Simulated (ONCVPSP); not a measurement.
# An ONCV potential for Ag, from input to tests

Task: generate the file, and judge it by its errors in other configurations, its logarithmic derivatives, its ghosts and its cutoff.

Method: ONCVPSP 4.0.1.1 (patched build), PBE, scalar-relativistic.

### 1 The design

The settings as typed:

* element: silver (Ag, Z = 47)
* type: optimised norm-conserving Vanderbilt (ONCV)
* frozen core: [Ar] 3d10
* valence charge: 19
* reference configuration: 4s2 4p6 4d10 5s1
* partial waves: 4s+5s: rc 1.65 bohr, ncon 4, nbas 7, qcut 8.2 1/bohr, 2 projectors; 4p: rc 0.95 bohr, ncon 5, nbas 8, qcut 7.8 1/bohr, 2 projectors, debl 4 Ha; 4d: rc 1.20 bohr, ncon 4, nbas 9, qcut 7.7 1/bohr, 1 projector
* local potential: polynomial inside 0.80 bohr (lpopt 4, dvloc0 0 Ha)
* core correction: not asked for

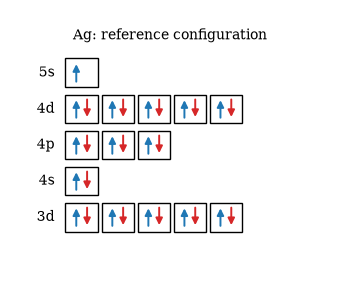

The outer shells as boxes. The arrows follow Hund's rule for the drawing; the calculation itself is spin-unpolarised.

### 2 Generation

The input, Ag.dat:

```
# ATOM AND REFERENCE CONFIGURATION
# atsym  z   nc   nv     iexc    psfile
  Ag 47.00    6    4        4      upf
#
#   n    l    f
    1    0    2.00
    2    0    2.00
    2    1    6.00
    3    0    2.00
    3    1    6.00
    3    2   10.00
    4    0    2.00
    4    1    6.00
    4    2   10.00
    5    0    1.00
#
# PSEUDOPOTENTIAL AND OPTIMIZATION
# lmax
    2
#
#   l,   rc,      ep,       ncon, nbas, qcut
    0    1.65    0.00    4    7    8.20
    1    0.95    0.00    5    8    7.80
    2    1.20    0.00    4    9    7.70
#
# LOCAL POTENTIAL
# lloc, lpopt,  rc(5),   dvloc0
    4    4    0.80    0.00
#
# VANDERBILT-KLEINMAN-BYLANDER PROJECTORs
# l, nproj, debl
    0    2    2.90
    1    2    4.00
    2    1    2.80
#
# MODEL CORE CHARGE
# icmod, fcfact, rcfact
    0    0.00    0.00
#
# LOG DERIVATIVE ANALYSIS
# epsh1, epsh2, depsh
   -5.00    5.00    0.04
#
# OUTPUT GRID
# rlmax, drl
    6.00    0.01
#
# TEST CONFIGURATIONS
# ncnf
    4
# nvcnf
#   n    l    f
    4
    4    0    2.00
    4    1    6.00
    4    2   10.00
    5    0    0.00
#
    4
    4    0    2.00
    4    1    6.00
    4    2    9.00
    5    0    0.00
#
    4
    4    0    2.00
    4    1    6.00
    4    2    8.00
    5    0    0.00
#
    4
    4    0    2.00
    4    1    5.00
    4    2   10.00
    5    0    1.00
#
```

Launch:

```sh
$ oncvpsp.x < Ag.dat > Ag.out
```

The output, Ag.out (without the consistency checks and plot data):

```text
ONCVPSP  (Optimized Norm-Conservinng Vanderbilt PSeudopotential)
scalar-relativistic version 4.0.1.1, modified

#   n    l    f        energy (Ha)
    1    0    2.00    -9.3087679E+02
    2    0    2.00    -1.3705765E+02
    2    1    6.00    -1.2293436E+02
    3    0    2.00    -2.5126150E+01
    3    1    6.00    -2.0487494E+01
    3    2   10.00    -1.3173800E+01
    4    0    2.00    -3.4930888E+00
    4    1    6.00    -2.1523078E+00
    4    2   10.00    -2.7354493E-01
    5    0    1.00    -1.6188004E-01

Reference configufation results
  iterations    31
  all-electron total energy (Ha)   -5.31603482D+03

Begin loop to  construct optimized pseudo wave functions
and semi-local pseudopoentials for all angular momenta

Calculating optimized projector #   1

 for l=   0

    Fraction of norm inside rc  0.976843
    Optimizing pswf for qcut=   8.20 a_B^-1,  ecut=  33.60 Ha
    Residual kinetic energy error=  4.45D-07 Ha

    Energy error per electron        Cutoff
         Ha          eV             Ha
         0.01000     0.27211       14.98
         0.00100     0.02721       21.42
         0.00010     0.00272       25.79
         0.00001     0.00027       29.09

Calculating optimized projector #   2

 for l=   0

    Fraction of norm inside rc  0.067341
    Optimizing pswf for qcut=   8.20 a_B^-1,  ecut=  33.60 Ha
    Residual kinetic energy error=  1.06D-06 Ha

    Energy error per electron        Cutoff
         Ha          eV             Ha
         0.01000     0.27211        6.18
         0.00100     0.02721       19.63
         0.00010     0.00272       25.54
         0.00001     0.00027       29.71

   Wellstate for l =  1  n =  6
     eigenvalue =   1.8477
     asymptotic potential =   2.3477
     half-point radius =  3.2865

Calculating optimized projector #   1

 for l=   1

    Fraction of norm inside rc  0.481200
    Optimizing pswf for qcut=   7.79 a_B^-1,  ecut=  30.33 Ha
    Residual kinetic energy error=  2.00D-02 Ha

    Energy error per electron        Cutoff
         Ha          eV             Ha
         0.01000     0.27211       35.48
         0.00100     0.02721      122.13
         0.00010     0.00272      168.84
         0.00001     0.00027      195.03

Calculating optimized projector #   2

 for l=   1

    Fraction of norm inside rc  0.040200
    Optimizing pswf for qcut=   7.79 a_B^-1,  ecut=  30.33 Ha
    Residual kinetic energy error=  6.71D-03 Ha

    Energy error per electron        Cutoff
         Ha          eV             Ha
         0.01000     0.27211       24.31
         0.00100     0.02721      199.71
         0.00010     0.00272      272.52
         0.00001     0.00027      305.13

Calculating optimized projector #   1

 for l=   2

    Fraction of norm inside rc  0.445202
    Optimizing pswf for qcut=   7.70 a_B^-1,  ecut=  29.65 Ha
    Residual kinetic energy error=  1.96D-03 Ha

    Energy error per electron        Cutoff
         Ha          eV             Ha
         0.01000     0.27211       24.55
         0.00100     0.02721       32.82
         0.00010     0.00272      175.96
         0.00001     0.00027      217.06

Construct Vanderbilt / Kleinmman-Bylander projectors

B matrix Hermiticity error, ll=   0
   1   2    3.8311E-04

  Orthonormal projector coefficients  1.6103E+01  2.7710E+00

B matrix Hermiticity error, ll=   1
   1   2   -5.7493E-04

  Orthonormal projector coefficients  5.3707E+01  8.6378E+00

Pseudoatom total energy -146.897931

Diagnostic tests using Vanderbilt-Kleinman-Bylander pseudopotentials
  1 or more projectors used as specified by nproj input data

   l    rcore       rmatch      e in        delta e   norm test  slope test

   0   1.6505840   1.7006993  -3.4930888   0.0000037   1.0002251   1.0002018
   0   1.6505840   1.7006993  -0.1618800   0.0000025   1.0000306   1.0000237

   1   0.9519703   0.9808742  -2.1523078  -0.0000465   1.0001966   1.0002895
   1   0.9519703   0.9808742   1.8476922   0.0000308   1.0006415   1.0006415

   2   1.2021112   1.2386099  -0.2735449   0.0000065   1.0000059   1.0000189

 Testing for bound ghosts
   n   l    E NL Schr. Eq   E Basis Diag.   E Cutoff

   1   0       -3.493085       -3.493047     70.16
   2   0       -0.161878       -0.105307     70.16

   2   1       -2.152354       -2.148232    332.73

   3   2       -0.273538       -0.255406    237.88

 Testing for highly-localized positive-energy ghosts
       l    <radius>/rc     E Basis Diag.   E Cutoff

       0        0.569038        5.737068     70.16  WARNING - GHOST(+)

Test configuration 0

   n   l     f        eae           eps        diff
   1   0  2.0000 -930.87678786
   2   0  2.0000 -137.05765162
   2   1  6.0000 -122.93436299
   3   0  2.0000  -25.12614981
   3   1  6.0000  -20.48749408
   3   2 10.0000  -13.17380009
   4   0  2.0000   -3.49308877   -3.49308508    3.69D-06
   4   1  6.0000   -2.15230783   -2.15235430   -4.65D-05
   4   2 10.0000   -0.27354493   -0.27353839    6.54D-06
   5   0  1.0000   -0.16188004   -0.16187755    2.50D-06

    Total energies and differences
      AE_ref= -5.31603482D+03  AE_tst= -5.31603482D+03  dif=  0.00D+00
      PS_ref= -1.46897931D+02  PS_tst= -1.46897931D+02  dif=  3.41D-13
      PSP excitation error= -3.41D-13

Test configuration 1

   n   l     f        eae           eps        diff
   1   0  2.0000 -931.17794105
   2   0  2.0000 -137.35471882
   2   1  6.0000 -123.23165041
   3   0  2.0000  -25.42459222
   3   1  6.0000  -20.78592568
   3   2 10.0000  -13.47187614
   4   0  2.0000   -3.79534359   -3.79561560   -2.72D-04
   4   1  6.0000   -2.45573665   -2.45599151   -2.55D-04
   4   2 10.0000   -0.57471253   -0.57469294    1.96D-05

    Total energies and differences
      AE_ref= -5.31603482D+03  AE_tst= -5.31574974D+03  dif=  2.85D-01
      PS_ref= -1.46897931D+02  PS_tst= -1.46612794D+02  dif=  2.85D-01
      PSP excitation error= -5.76D-05

Test configuration 2

   n   l     f        eae           eps        diff
   1   0  2.0000 -931.71426486
   2   0  2.0000 -137.89520165
   2   1  6.0000 -123.77184656
   3   0  2.0000  -25.96282433
   3   1  6.0000  -21.32416253
   3   2 10.0000  -14.01061277
   4   0  2.0000   -4.32171691   -4.32190612   -1.89D-04
   4   1  6.0000   -2.97584812   -2.97585476   -6.64D-06
   4   2  9.0000   -1.06173819   -1.06163218    1.06D-04

    Total energies and differences
      AE_ref= -5.31603482D+03  AE_tst= -5.31493707D+03  dif=  1.10D+00
      PS_ref= -1.46897931D+02  PS_tst= -1.45800107D+02  dif=  1.10D+00
      PSP excitation error= -7.14D-05

Test configuration 3

   n   l     f        eae           eps        diff
   1   0  2.0000 -932.32996728
   2   0  2.0000 -138.51675968
   2   1  6.0000 -124.39310896
   3   0  2.0000  -26.57836582
   3   1  6.0000  -21.93971211
   3   2 10.0000  -14.62717815
   4   0  2.0000   -4.91358089   -4.91413209   -5.51D-04
   4   1  6.0000   -3.55868593   -3.55817852    5.07D-04
   4   2  8.0000   -1.60745893   -1.60705260    4.06D-04

    Total energies and differences
      AE_ref= -5.31603482D+03  AE_tst= -5.31360700D+03  dif=  2.43D+00
      PS_ref= -1.46897931D+02  PS_tst= -1.44470120D+02  dif=  2.43D+00
      PSP excitation error=  9.19D-06

Test configuration 4

   n   l     f        eae           eps        diff
   1   0  2.0000 -931.49514988
   2   0  2.0000 -137.63329834
   2   1  6.0000 -123.51407825
   3   0  2.0000  -25.69451340
   3   1  6.0000  -21.05601272
   3   2 10.0000  -13.74073361
   4   0  2.0000   -4.01371106   -4.01794042   -4.23D-03
   4   1  5.0000   -2.66217701   -2.66191876    2.58D-04
   4   2 10.0000   -0.73896550   -0.73861546    3.50D-04
   5   0  1.0000   -0.47329232   -0.47350232   -2.10D-04

    Total energies and differences
      AE_ref= -5.31603482D+03  AE_tst= -5.31363710D+03  dif=  2.40D+00
      PS_ref= -1.46897931D+02  PS_tst= -1.44498858D+02  dif=  2.40D+00
      PSP excitation error= -1.35D-03
```

It took 3.9 s on 1 thread of Neoverse-V1, shared host.

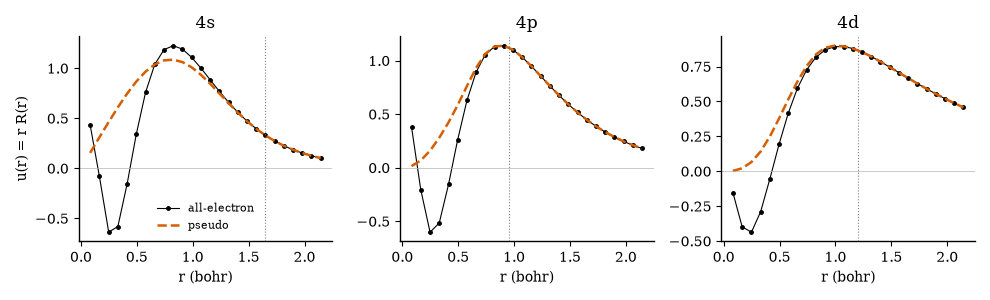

All-electron and pseudo partial waves (4s, 4p, 4d), with the matching radii dotted. The curves join 26 sampled radii, too few to resolve the innermost nodes.

### 3 Transferability, from the output's test configurations

The tests as a table, with energies relative to 4s2 4p6 4d10 5s1.

| valence configuration | charge | ΔE all-electron (eV) | error AE − PS (meV) |
| --- | --- | --- | --- |
| 4s2 4p6 4d10 5s0 | +1 | 7.757 | -1.6 |
| 4s2 4p6 4d9 5s0 | +2 | 29.871 | -1.9 |
| 4s2 4p6 4d8 5s0 | +3 | 66.064 | +0.3 |
| 4s2 4p5 4d10 5s1 | +1 | 65.245 | -37 |

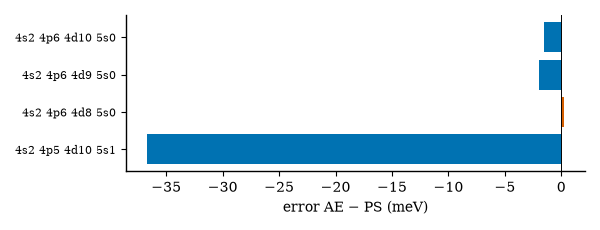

Error of the potential in each test configuration.

### 4 Logarithmic derivatives

Taken from the files of the generation run. The phase is arctan(r·R′/R) of the radial function R, unwrapped, with energies in Ha. A pole is an energy at which the radial function vanishes at the test radius. The pseudo phase is shifted by a multiple of π to meet the all-electron one at the reference energy. Levels narrower than the energy grid can be missing from the poles. The last column is the largest difference on the grid between −0.5 and +0.5 Ha.

| channel | radius (bohr) | reference (Ha) | poles AE | poles PS | window around the reference with phases within 0.05 rad (Ha) | largest difference near zero (rad) |
| --- | --- | --- | --- | --- | --- | --- |
| s | 1.67 | -0.16 | -3.25 | -3.25, 5.00 | the whole range | 0.000 |
| p | 0.96 | -2.15 | none | none | the whole range | 0.000 |
| d | 1.22 | -0.27 | 3.12 | 3.04 | the whole range | 0.000 |

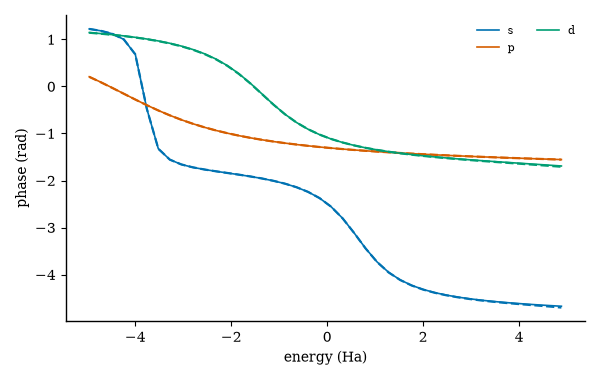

All-electron (solid) and pseudo (dashed) phases against energy.

### 5 Plane-wave cutoff and ghosts

Read off the output, the cutoffs (Ha) at which the residual kinetic energy of the hardest occupied pseudo-wave falls to 1 and 0.1 mHa per electron: 122 Ha and 176 Ha.

The program's own ghost test: no bound ghost flagged; GHOST(+) flagged for s at 156.1 eV.

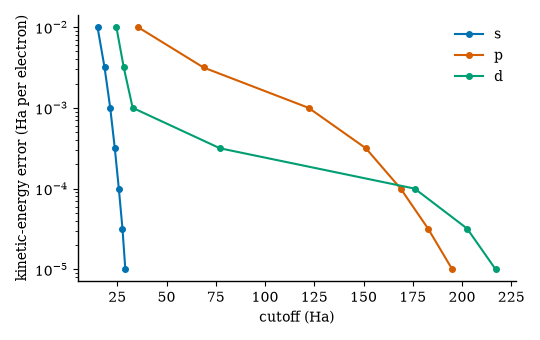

Convergence profile of the first projector's wave in each channel.

### 6 Results

| quantity | value |
| --- | --- |
| cutoffs for 1 and 0.1 mHa per electron, occupied waves | 122 Ha and 176 Ha |
| bound ghosts | none found |
| GHOST(+) flags | s at 156 eV |
| largest test error (AE − PS) | -37 meV, for 4s2 4p5 4d10 5s1 |
| largest phase difference near zero energy, channels read | 0.000 rad |

What this shows: The worst unpolarised test, 4s2 4p5 4d10 5s1, is off by 37 meV on 65.2 eV; by total energies transferability rates as fair. That test lies far up in energy; among those under 40 eV, nearer to bonding, the largest error is 1.9 meV. By its cutoff, 122 Ha for the looser tolerance, it is very hard. At the looser tolerance the 4p wave is the slowest; 4d needs 33 Ha. It is free of bound ghosts as far as tested. Near zero energy the phases of the channels with partial waves agree within 0.001 rad. The program also flags highly localised states, GHOST(+) (s).
